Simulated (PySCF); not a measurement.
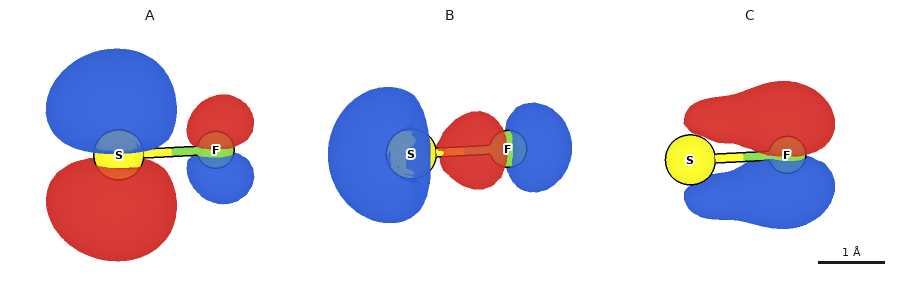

SF (charge +1, triplet). Three frontier β-spin orbitals, each drawn at the value that holds 80 % of its norm (blue and red are the two phases), in no order; of a degenerate pair one member is drawn.

All numbers below come from PBE0/6-311G(d,p), non-relativistic, at a bond length of 1.531 Å in PySCF.

Question: Name the orbitals and rank them from lowest to highest energy.

Answer: Orbital B: σ, occupied in this spin, −22.78 eV; shared between the atoms (S 60 %, F 40 %).
Orbital C: π, occupied in this spin, −22.33 eV; mainly on F (85 %).
Orbital A: π, empty in this spin, −13.04 eV; mainly on S (90 %).
